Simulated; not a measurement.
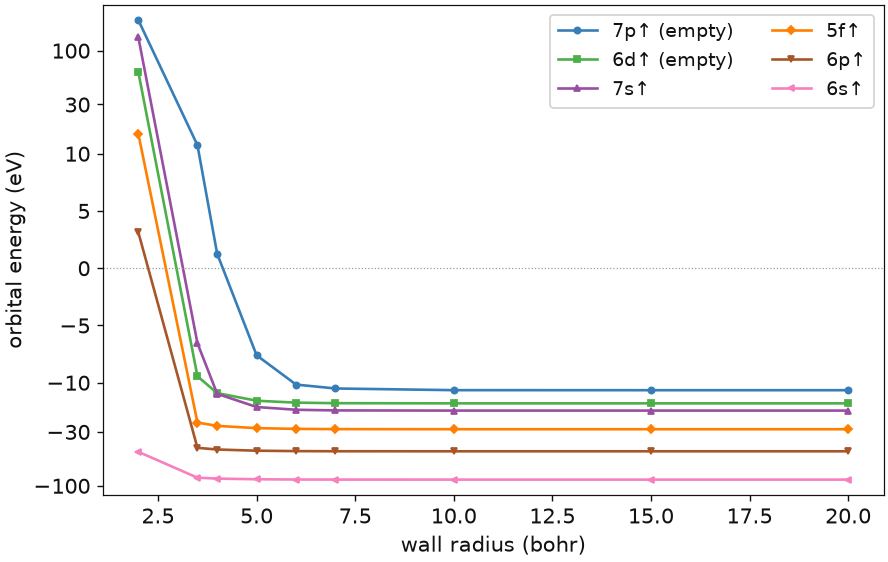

The Lr²⁺ ion in the configuration [Rn] 5f14 7s1 (high spin). It is put inside a hard spherical wall of varying radius. The calculation used the in-house radial solver at this level: scalar-relativistic Kohn-Sham, PBEsol, spin-polarised, spherical densities, finite nucleus. The plot shows the outer orbital energies (spin up), on a scale that is linear within ±10 eV and logarithmic beyond.

Describe the level shifts under confinement.

Answer. The levels rise as the wall closes in: 7s↑ goes from −18.7 eV at 20 bohr to 134.9 eV at 2 bohr and passes zero between 3.5 and 2 bohr. On compression 6d↑ drops below 7s↑ between 4 and 3.5 bohr; the level of higher l rises less. The fastest to rise is 7p↑ (by 209.5 eV), the slowest 6s↑ (by 40.4 eV): the wall presses hardest on the most extended orbitals.

Run times: 9 timed runs behind this took 0.3 to 0.36 s of wall time each (median 0.35 s), on one thread (processor not recorded).
